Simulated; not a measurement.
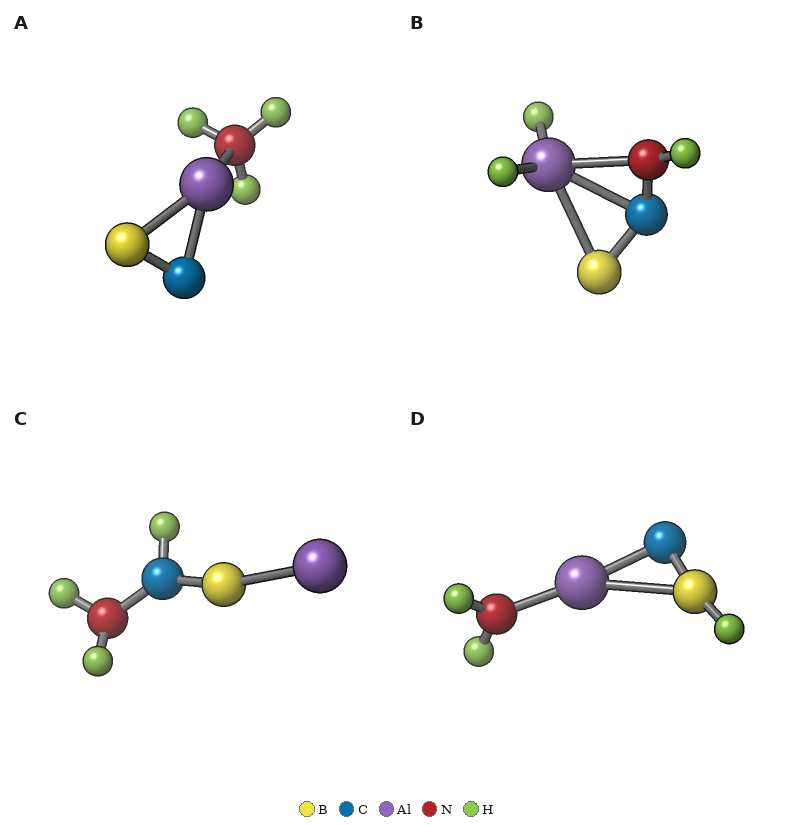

4 stationary structures of one formula. Geometries: PBE-D4/def2-SVP. Electronic energies: PBE-D4/def2-SVP, without zero-point energy. No frequency run is at hand to confirm each as a minimum. Each is one conformer, not always the lowest.

> Which is lowest in energy, and by how much?

D is lowest; C lies 30.7 kcal/mol above it, B lies 57.3 kcal/mol above it (C1), A lies 65.3 kcal/mol above it (C1).

Time and hardware: 4 timed runs behind this (inputs of 7 atoms) took 17 to 48 s of wall time each, on 2 threads of Intel Xeon Platinum 8259CL. The hosts were shared, and the program was a development build.
